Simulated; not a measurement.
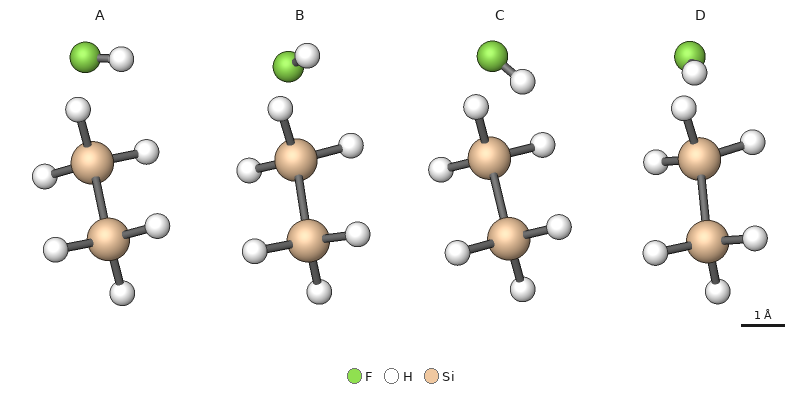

4 geometries from one relaxation of Si₂H₇F (coarse preliminary run), in shuffled order. Style: ball-and-stick. Shown from a free direction.

The calculation used RKS PBE-D4/def2-SVP. (force threshold 0.03 eV/Å; at most 250 steps)

Question: Order the frames from highest to lowest energy.

Answer: D, B, A, C. They are steps 0, 3, 16, 30, at +24.2 kJ/mol, +4.89 kJ/mol, +1.56 kJ/mol relative to the last. The largest move after the best rigid fit is that of an H atom, 0.70 Å. Largest moves by element: H 0.70 Å, F 0.61 Å, Si 0.26 Å. Among the contacts that change: Si–Si 2.305 → 2.353 Å, H–Si 1.472 → 1.516 Å. Among the angles between lasting bonds that change: Si–Si–H 113.7° → 107.9°, H–Si–H 105.0° → 110.3°, H–Si–H 104.3° → 108.4°. The energy falls by 24.2 kJ/mol in 23 accepted moves (30 points after the start). Largest force component: 0.75 eV/Å at the start, 0.00078 eV/Å at the end. The line search rejected the trial steps at points 5, 7, 11, 13, 19, 25, 27 of the run. The forces were under the threshold at step 10, but the run went on from there. The run took 9.5 s on 4 threads of AMD EPYC 9R45 96-Core, with other jobs on the host.

Limits of the set-up: the start holds two separate molecules, 2.4 Å apart at their closest, whose relative position is a soft coordinate.
